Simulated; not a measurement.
**Li on Cu(111): change of the work function**

How does one ordered layer of Li (fcc site) change the work function of Cu(111), and what dipole does each adsorbate carry?

Method: plane-wave DFT, PBE, built-in PAW.

**1. The starting structure**

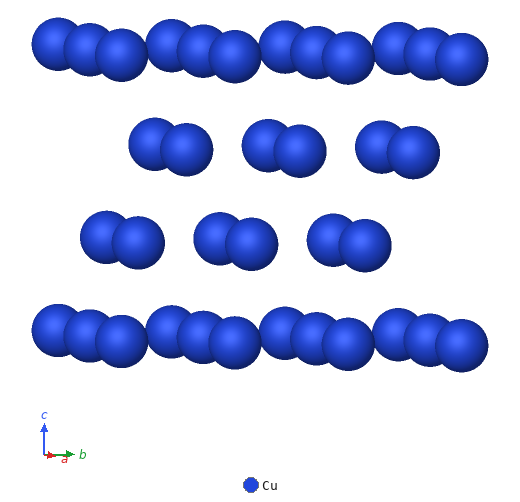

Start, viewed from the side, with the c axis up; copper blue. 2×3×1 cells are drawn. Some periodic images of atoms are drawn too.

The cell holds 4 atoms: 4 Cu. Its edges and angles: a = 2.553 Å, b = 2.553 Å, c = 24.253 Å, α = 90.0°, β = 90.0°, γ = 60.0°. Vacuum lies along c.

**2. The clean slab**

The bare slab comes first, as the zero from which every change is counted. The two lowest layers are held at bulk places and the upper ones relax. The dipole correction removes the false field that a one-sided slab makes across the periodic vacuum, so each face gets a flat vacuum level of its own.

input.yaml

```yaml
crystal:
  lattice:
    - [2.5526554801, 0.0, 0.0]
    - [1.27632774, 2.2106644929, 0.0]
    - [0.0, 0.0, 24.2527034153]
  atoms:
    - { symbol: Cu, position: [0.0, 0.0, 0.3710926508] }
    - { symbol: Cu, position: [0.3333333333, 0.3333333333, 0.4570308836] }
    - { symbol: Cu, position: [0.6666666667, 0.6666666667, 0.5429691164] }
    - { symbol: Cu, position: [0.0, 0.0, 0.6289073492] }
kpoints:
  mp_grid: { grid: [12, 12, 1] }
hamiltonian:
  xc: pbe
scf:
  occupations: { method: fermi_dirac, width: 0.1 }
  convergence: { dr2_threshold: 1.0e-08 }
efield:
  axis: 3
  dipole_correction: true
  ramp_position: 0.97
  ramp_width: 0.06
relax:
  f_tol: 0.02
  max_steps: 60
  constraints: [{ sites: [0, 1] }]
output:
  write_potential: true
  write_density: true
  volumetric_format: npy
```

Run with:

```console
$ dft run input.yaml --threads 4 --pin off --max-ram 6144MiB --backend cpu --events-out ev --progress --plain --runs-dir out
```

Numbers of over 12 decimals in the logs are rounded to 6 here.

Output:

```text
Engine: dft, x86_64-unknown-linux-gnu
Pseudopotentials: kind: paw
Pseudopotential: Cu, paw, valence charge 19, recommended cutoff 420 eV (normal), Cu.paw
Functional definition: PBE
  parameter kappa = 0.804
  parameter beta = 0.066725
  exchange = pbe_x(kappa = kappa, mu = beta*pi^2/3)
  correlation = pbe_c(beta = beta)
Crystal: 4 atoms, lattice volume = 136.860 Å³
Basis set: ecut = 420 eV, 2739 PW (Γ), exchange–correlation on 36×36×360 points (8 copies of the dense FFT grid, shifted against one another)
Bands: 46, of which v1, the nominal top of the filled ones, is band 38 counted from 1 (37 counted from 0)
Symmetry: 6 space group operations
k-points: 19 of 144 (time reversal used)
Non-local potential: Cu, projectors of the file, l = 0: 3, l = 1: 2, l = 2: 3, l = 3: 1
PAW form: soft (Blöchl's): semilocal exchange-correlation on the pseudo side does not see the compensation charge
PAW one-centre angular grid: Cu, 590 points (default); XC on 64 Gauss nodes
Initial density: superposition of atomic densities (neutral atoms: chi_scale 0, normalization atom), corrected by the library's trained network
Initial wavefunctions: pseudopotential atomic-orbital guess
Functional: x = pbe(κ = 0.804, μ = 0.219515), c = pbe(β = 0.066725)
SCF iter   1: F=—  HF=-26499.782585 eV  |F-HF|=—  |Δ(HF+E_count)|=         —  Δρ=1.47e-3  dr2=6.66e-3  ethr=1.77e-3  p=0.000 e·Å  D=4.81e-13 V/Å  ΔV_dip=-0.00 eV  dr2_dipole=2.84e-8  V_vac-E_F(+/−)=4.73/4.73 eV  ⟨swp⟩=8.5  Hψ=3842  notcnv=0  defer=14
efield: sawtooth ramp at fractional position 0.9700 (set: `efield.ramp_position`, or a place that a band, a saddle search or an elastic batch's reference lends), width 0.0600; the density the first Hamiltonian is built on has a dipole p = 0.000 e·Å; the dipole correction subtracts the counter field D = 4.81e-13 V/Å, which shifts the + side's vacuum level by -0.00 eV against the − side's; the planar-averaged density in the ramp window peaks in size at 4.1e-5 e/Å³
preconditioner: auto → LDOS  [insulator: Δε(μ)=0.354 eV  Ē_g=8.430 eV  σ=0.100 eV  W_gap=0.62  n_scr=18 (ndim 8)  ℏωp=21.1 eV  f_vac=0.614  D(μ)=1.13/eV (n_scr^D=8)  ε∞_Penn≈7.2  β→1.0]
SCF iter   2: F=—  HF=-26499.789734 eV  |F-HF|=—  |Δ(HF+E_count)|=   7.15e-3  Δρ=2.64e-3  dr2=1.12e-2  ethr=8.77e-6  p=0.000 e·Å  D=7.48e-6 V/Å  ΔV_dip=-0.00 eV  dr2_dipole=6.76e-8  V_vac-E_F(+/−)=4.82/4.82 eV  ⟨swp⟩=2.9  Hψ=2151  notcnv=0  defer=27
SCF iter   3: F=—  HF=-26499.788174 eV  |F-HF|=—  |Δ(HF+E_count)|=   1.56e-3  Δρ=2.15e-3  dr2=3.58e-3  ethr=8.77e-6  p=-0.000 e·Å  D=-6.60e-6 V/Å  ΔV_dip=0.00 eV  dr2_dipole=3.90e-9  V_vac-E_F(+/−)=4.78/4.78 eV  ⟨swp⟩=2.0  Hψ=1532  notcnv=0  defer=27
SCF iter   4: F=—  HF=-26499.787355 eV  |F-HF|=—  |Δ(HF+E_count)|=   8.19e-4  Δρ=2.43e-4  dr2=1.31e-4  ethr=4.72e-6  p=-0.000 e·Å  D=-1.35e-6 V/Å  ΔV_dip=0.00 eV  dr2_dipole=1.40e-9  V_vac-E_F(+/−)=4.77/4.77 eV  ⟨swp⟩=2.0  Hψ=1282  notcnv=0  defer=27
SCF iter   5: F=—  HF=-26499.787342 eV  |F-HF|=—  |Δ(HF+E_count)|=   1.23e-5  Δρ=1.75e-4  dr2=3.18e-5  ethr=1.73e-7  p=-0.000 e·Å  D=-7.98e-8 V/Å  ΔV_dip=0.00 eV  dr2_dipole=6.24e-13  V_vac-E_F(+/−)=4.78/4.78 eV  ⟨swp⟩=2.1  Hψ=1339  notcnv=0  defer=27
SCF iter   6: F=—  HF=-26499.787334 eV  |F-HF|=—  |Δ(HF+E_count)|=   7.85e-6  Δρ=1.60e-4  dr2=2.49e-5  ethr=4.18e-8  p=0.000 e·Å  D=1.17e-7 V/Å  ΔV_dip=-0.00 eV  dr2_dipole=5.21e-12  V_vac-E_F(+/−)=4.78/4.78 eV  ⟨swp⟩=2.3  Hψ=1426  notcnv=0  defer=27
SCF iter   7: F=—  HF=-26499.787328 eV  |F-HF|=—  |Δ(HF+E_count)|=   6.63e-6  Δρ=5.82e-5  dr2=3.29e-6  ethr=3.27e-8  p=0.000 e·Å  D=6.68e-8 V/Å  ΔV_dip=-0.00 eV  dr2_dipole=5.89e-12  V_vac-E_F(+/−)=4.78/4.78 eV  ⟨swp⟩=2.3  Hψ=1131  notcnv=0  defer=27
SCF iter   8: F=—  HF=-26499.787328 eV  |F-HF|=—  |Δ(HF+E_count)|=   5.98e-7  Δρ=1.25e-5  dr2=1.97e-7  ethr=4.33e-9  p=0.000 e·Å  D=6.35e-9 V/Å  ΔV_dip=-0.00 eV  dr2_dipole=1.12e-13  V_vac-E_F(+/−)=4.78/4.78 eV  ⟨swp⟩=2.1  Hψ=1207  notcnv=0  defer=27
SCF iter   9: F=-26499.787329 eV  HF=-26499.787329 eV  |F-HF|=4.13e-9  |Δ(HF+E_count)|=   1.91e-7  Δρ=2.16e-6  dr2=4.93e-9  ethr=1.32e-11  p=0.000 e·Å  D=6.95e-8 V/Å  ΔV_dip=-0.00 eV  dr2_dipole=6.05e-14  V_vac-E_F(+/−)=4.79/4.79 eV  ⟨swp⟩=8.3  Hψ=6816  notcnv=0
SCF 1 converged in 9 iterations: F = -26499.787329 eV  dr2 = 4.93e-9
  greatest PAW one-centre occupation: 1.000 electrons in one spin orbital (limit 2), on the Cu atom at site 3 (counted from 0), in its partial waves of l = 0
relax step   1: F+E_penalty+E_count = -26499.78732861 eV  Δ(F+E_penalty+E_count) = +0.000e0 eV  max|allowed force component| = 1.263e-2 eV/Å  Δτ_max = 0.0000 Å  (9 SCF iters, accepted)
NSCF: frozen V_eff on 19 k-points
the band table was solved once a step of the walk had ended and its energy, with any forces and stress, was formed, with the checks that follow a solve (4565 applications of the Hamiltonian). They found nothing against the state; the energy, forces and stress were not computed again (output.eigenvalues in the input reference)
WARN: The input density's exchange-correlation potential varies sharply where the density is thin. Do not read a vacuum level from v_tot or v_xc, or from such a field of the output density. On a cell that repeats whose density bears no net charge and no dipole along the vacuum's axis use v_es (v_loc + v_h of the components); under efield.dipole_correction with no amplitude use v_es + v_field, which holds any external [...]
SCF converged after 9 iterations
Free energy (F): -26499.787329 eV
Harris-Foulkes:  -26499.787329 eV  (|F-HF|=4.13e-9)
Internal energy: -26499.748950 eV  (E = F + TS)
E sigma→0 (E₀):  -26499.768139 eV
Entropy (-TS):   -0.038378 eV (-9.595 meV/atom)
Fermi energy:    2.702448 eV
Dipole field:    D = 0.000000 V/Å  (p = 0.000000 e·Å, saw-weighted, corrected)
Work function:   Φ+ = 4.7858 eV   Φ− = 4.7858 eV
Levels:          The Fermi level and band energies are counted from a zero that moves with the ramp; work functions are not
--- Per-component energies (eV) ---
  E_band       = -2495.104538
  E_kinetic    = 1198.592193
  E_local      = -181627.940899  (includes V_loc(G=0)·N_el)
  E_nonlocal   = 1563.718200
  E_hartree    = 89322.477773
  E_xc         = -355.976170
  E_vxc        = -459.154342  (∫ρ·V_xc dr)
  E_paw        = -6655.772118  (= ΣΔE_a)
  E_vpaw       = -1815.295460  (= ΣTr[D̂ρ^β])
  E_aug_tail   = 0.001085  (compensation charges beyond the density's cutoff)
  E_efield     = 0.000000  (sawtooth field / dipole correction)
  E_vefield    = 0.000000  (∫n·V_field dr)
  E_ewald      = 70055.150985
  E_smearing   = -0.038378  (= −TS)
  E_closure    = 0.000000  (closes the sum)
  Σ components = -26499.787329   (vs F -26499.787329, Δ=0.00e0)
--- Forces (eV/Å), atoms counted from 1 ---
  atom   1  Cu     0.00000000     0.00000000     0.01262852
  atom   2  Cu     0.00000000     0.00000000     0.00864278
  atom   3  Cu     0.00000000     0.00000000    -0.00864305
  atom   4  Cu    -0.00000000     0.00000000    -0.01263058
  max |Σ_I F_I| component: 2.33e-6 eV/Å
--- Band table (eV; the first three rows and the last of 19) ---
  k-point 0: bands = [... 34 lower, 0.7015, 0.9883, 0.9883, 1.1278, 1.1278, 1.4792, 2.4508, 6.9317, ... 4 higher]
  k-point 1: bands = [... 34 lower, 0.7069, 0.7722, 0.9591, 0.9858, 1.1309, 1.9111, 3.0010, 7.1104, ... 4 higher]
  k-point 2: bands = [... 34 lower, 0.6428, 0.7099, 0.9780, 1.1384, 1.2113, 2.6414, 4.1277, 7.6456, ... 4 higher]
  k-point 18: bands = [... 34 lower, 1.0442, 1.0505, 6.1270, 6.3749, 6.3749, 7.1516, 7.1516, 7.9011, ... 4 higher]
--- Relaxed structure (1 steps of the walk, 1 accepted, 0 SCFs on fresh bases) ---
  F+E_penalty+E_count = -26499.78732861 eV   max|allowed force component| = 1.263e-2 eV/Å
  atoms:
    - { symbol: Cu, position: [0.0, 0.0, 0.3710926508] }
    - { symbol: Cu, position: [0.333333, 0.333333, 0.4570308836] }
    - { symbol: Cu, position: [0.666667, 0.666667, 0.5429691164] }
    - { symbol: Cu, position: [0.0, 0.0, 0.6289073492] }
```

The job ended after 1.5 s (4 threads of AMD EPYC 9R45, shared host; peak memory 0.55 GiB; 5.2 s of CPU time).

No atom moved by 0.005 Å in the relaxation.

This step gave:

```yaml
energy_at_zero_smearing: -26499.7681 eV
work_function_upper_face: 4.786 eV
dipole_along_the_normal: 3.55e-7 e·Å
```

Running mean over 2.084 Å of the planar mean; the ramp of the sawtooth is left out. The electron's electrostatic potential energy less the Fermi level by z:

```csv
z (Å),electron's electrostatic potential energy less the Fermi level (eV)
3,4.79
4,4.79
5,4.78
6,4.73
7,4.11
8,-2.75
9,-8.54
10,-8.78
11,-8.83
12,-8.81
13,-8.82
14,-8.79
15,-8.69
16,-5.25
17,3.41
18,4.68
19,4.78
20,4.79
21,4.79
```

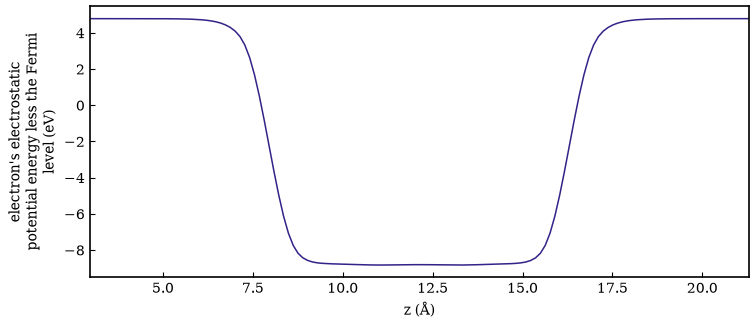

Electron's electrostatic potential energy less the Fermi level against z.

The work function of the upper face is 4.79 eV.

[end of part 1 of 2]

[Logs are printed without paths, hosts, clocks, repeated set-up lines and the standing remarks that a program may print on its own settings, such as how far it seeks lower states.]

[Hosts, paths, dates, database ids (printed as entryN), source tags and the programs' standing remarks are cut or masked in the printed files.]

[Maps of the electrostatic potential energy from the program leave out the sawtooth potential of an applied field or a dipole correction, so their vacuum need not be flat; planar profiles and work functions include it.]
